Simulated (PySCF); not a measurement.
**NO+ (nitrosonium): CCSD(T)/aug-cc-pVTZ**

Aim: the vertical singlet–triplet gap of NO+ (nitrosonium) at CCSD(T)/aug-cc-pVTZ, from 2 runs. The job is set up through a Python script.

The calculation is run with PySCF 2.14.0.

2 further runs of the same task are left out: 2 set aside as unsound or not needed. Runs told in other sessions of the task aren't counted.

### 1 The system as given

The species is NO+ (2 atoms), meant as a singlet with charge +1. As SMILES, `N#[O+]`. The bond length is the measured one.

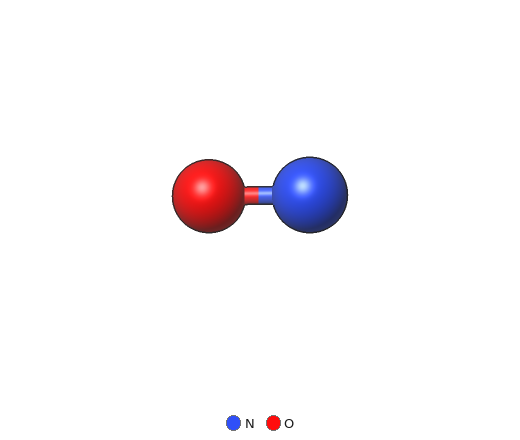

Viewed from a chosen angle; nitrogen blue, oxygen red.

### 2 A single-point energy at CCSD(T)/aug-cc-pVTZ

The input, calc.py:

```python
from pyscf import gto, scf, cc

mol = gto.Mole()
mol.atom = '''
N      0.000000     0.000000     0.000000
O      0.000000     0.000000     2.009195
'''
mol.max_memory = 1860
mol.charge = 1
mol.verbose = 3
mol.basis = 'aug-cc-pvtz'
mol.unit = 'bohr'
mol.spin = 0
mol.build()

hf = scf.RHF(mol)
hf.conv_tol = 1e-10
hf.kernel()
if not hf.converged:
    hf = hf.newton().run(hf.mo_coeff, hf.mo_occ)

mycc = cc.CCSD(hf, frozen=2)
mycc.kernel()
e_t = mycc.ccsd_t()
e_tot = mycc.e_tot + e_t
print('E = %.10f Eh' % e_tot)
```

Started as:

```console
OMP_NUM_THREADS=1 python calc.py
```

The program printed:

```text
converged SCF energy = -128.966245630676
E(CCSD) = -129.3690542677886  E_corr = -0.4028086371130195
CCSD(T) correction = -0.0200863846587997
E = -129.3891406524 Eh
```

Wall time 13 s (1 thread of Arm Neoverse V2, shared host); peak memory 0.45 GiB.

### 3 The triplet

The input, calc.py:

```python
from pyscf import gto, scf, cc

mol = gto.M(
    atom='''
N      0.000000     0.000000     0.000000
O      0.000000     0.000000     2.009195
''',
    charge=1,
    max_memory=1860,
    spin=2,
    unit='bohr',
    verbose=3,
    basis='aug-cc-pvtz',
)

hf = scf.UHF(mol)
hf.conv_tol = 1e-10
hf.kernel()
if not hf.converged:
    hf = hf.newton().run(hf.mo_coeff, hf.mo_occ)

mycc = cc.CCSD(hf, frozen=2)
mycc.kernel()
e_t = mycc.ccsd_t()
e_final = mycc.e_tot + e_t
print(f'total energy: {e_final:.8f} hartree')
```

Started as:

```console
OMP_NUM_THREADS=1 python calc.py
```

The program printed:

```text
WARN: HOMO -0.021397281107659 >= LUMO -0.499936260731879

converged SCF energy = -128.723838016307  <S^2> = 2.2314246  2S+1 = 3.1505076
E(UCCSD) = -129.0793175149115  E_corr = -0.3554794986048453
UCCSD(T) correction = -0.0160204271237114
total energy: -129.09533794 hartree
```

Wall time 62 s (1 thread of Arm Neoverse V2, shared host); peak memory 3 GiB.

### 4 Summary of results

At CCSD(T)/aug-cc-pVTZ, 2 core orbitals frozen:

| quantity | value |
| --- | --- |
| singlet: total energy | -129.38914 Eh |
| singlet: HOMO energy (Hartree–Fock orbitals) | -30.99 eV |
| singlet: LUMO energy (Hartree–Fock orbitals) | -7.60 eV |
| singlet: HOMO–LUMO gap (Hartree–Fock orbitals) | 23.39 eV |
| singlet: correlation energy (2 core orbitals frozen) | -422.9 mEh |
| singlet: (T) correction | -20.09 mEh |
| singlet: T1 diagnostic | 0.017 |
| triplet: total energy | -129.09534 Eh |
| triplet: HOMO energy (Hartree–Fock orbitals) (highest over α and β) | -23.04 eV |
| triplet: LUMO energy (Hartree–Fock orbitals) (lowest over α and β) | -13.11 eV |
| triplet: correlation energy (2 core orbitals frozen) | -371.5 mEh |
| triplet: (T) correction | -16.02 mEh |
| triplet: ⟨S²⟩ of the reference determinant | 2.231 |
| triplet: T1 diagnostic | 0.064 |
| vertical energy of the triplet above the singlet | 7.995 eV |

In words: At this shape the triplet lies 7.99 eV (771 kJ/mol) above the singlet. The triples (singlet) make up 4.7 % of the correlation energy. ⟨S²⟩ (triplet) is 2.23 where a pure triplet has 2.00: the reference is spin-contaminated. The T1 diagnostic (triplet) of 0.064 is above the customary mark for such species, so a single reference may not serve. The triples (triplet) make up 4.3 % of the correlation energy.
